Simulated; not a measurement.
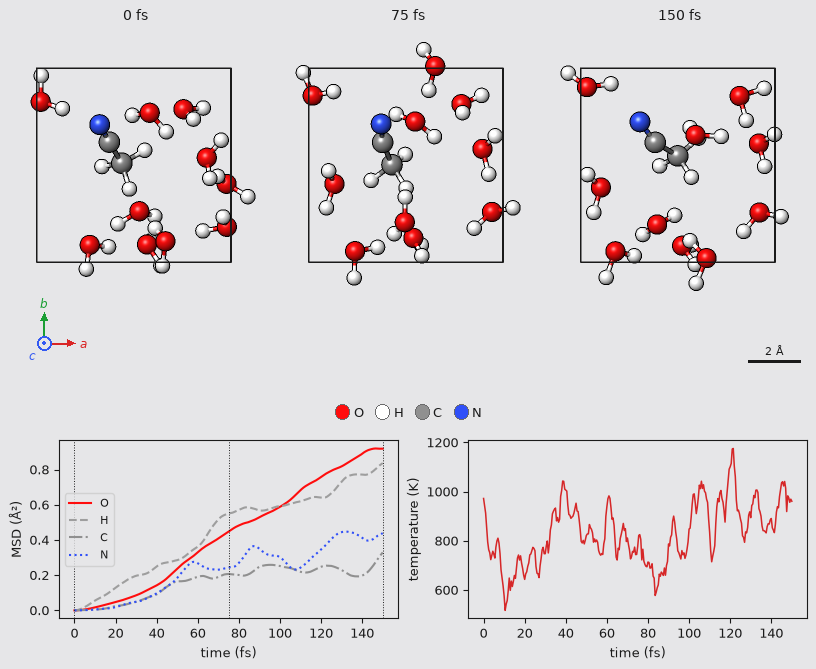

A Born-Oppenheimer molecular dynamics run of a periodic cell with 10 H2O + 1 CH3CN at 0.863 g/cm³, 150 fs long. Frames and the history of the run. A ball-and-stick model of the simulation cell, seen along the c axis. Atoms that leave the cell re-enter on the other side.

Level of theory: DFT PBEsol, scalar-relativistic, plane waves, PAW. Set-up: plane-wave cutoff 420 eV; k-point mesh 1 × 1 × 1; Fermi-Dirac smearing 0.02 eV; Langevin thermostat (NVT); set temperature 1000 K; time step 0.5 fs; H given the mass 2.014 u; friction 0.02 per fs.

Q: What do the frames and curves show?

A: In the second half of the run the atoms are, in the root-mean-square, this far from where they began (common drift taken out): O 0.83 Å, H 0.81 Å, N 0.59 Å, C 0.48 Å. The heavy atoms stay within a fraction of a molecule's size of their starting places; so short a run doesn't tell a liquid from a solid. The mean temperature in the second half is 869 K (standard deviation 128 K). The potential energy is still drifting at the end, so the run hasn't reached equilibrium. The potential energy in the second half lies on average 95.8 meV per atom above the first frame.

Limits of the set-up: masses were changed (H 2.014 u), which shifts the vibrations; the periodic images lie only 7.5 Å apart, so the values are limited by the cell's size.

Cost: 11 min on 1 thread of Arm Neoverse V2 (shared host), peak memory 0.46 GiB.
